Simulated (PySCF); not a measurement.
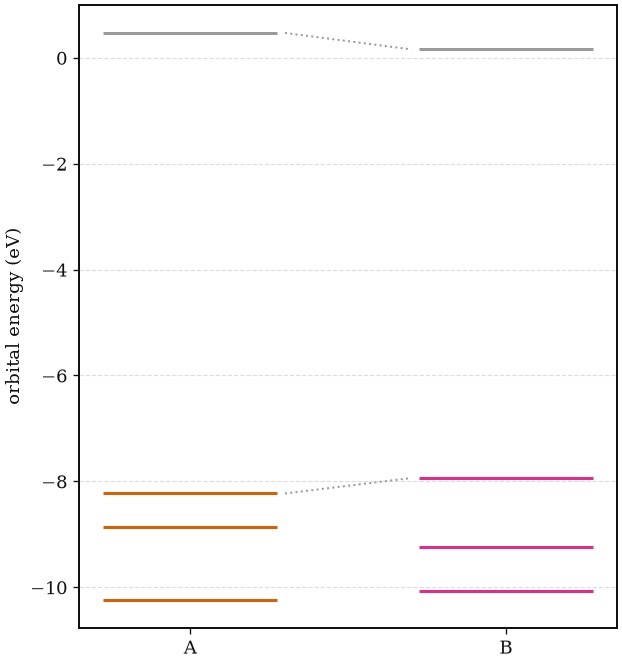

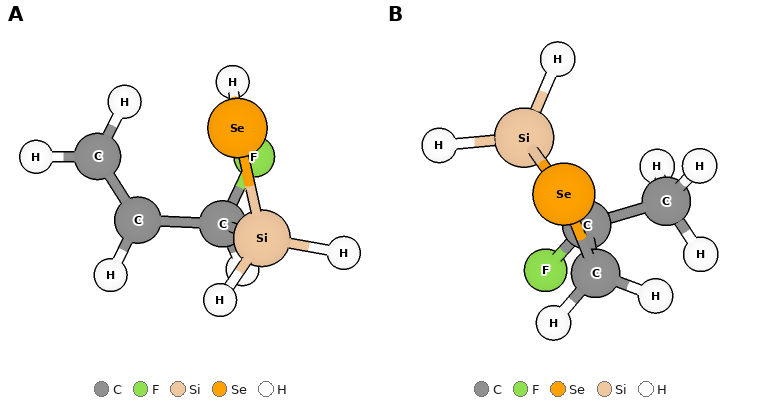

Related molecules: A is C₃H₇FSeSi, SMILES C=C[C@@H](F)[SiH2][SeH]; B is C₃H₇FSeSi, SMILES C[C@@]1(F)C[Se][SiH2]1. Frontier orbital energies, CAM-B3LYP/def2-SVPD with PySCF, at a GFN2-xTB geometry (no frequency check); drawn are at most three filled levels and, in grey, the LUMO with any level within 0.03 eV of it; dotted lines join the HOMOs and the LUMOs.

Q: What does the change do to the frontier levels?

A: From A to B the HOMO rises by 0.29 eV and the LUMO falls by 0.31 eV, so the separation goes from 8.70 to 8.10 eV.

Caveats, for all or some of the runs: empty levels above zero depend strongly on the basis; one conformer of a flexible molecule; spin-orbit coupling is left out, and with Se it can shift these levels and split any degenerate set; the tight-binding geometry is rougher than a DFT one and adds to the error.

Of two timed runs behind this (TDDFT CAM-B3LYP/def2-SVPD; inputs of 13 atoms), the shorter took 76 s of wall time and the longer 77 s, on one thread of Arm Neoverse N1. The hosts were shared, so the times are rough.
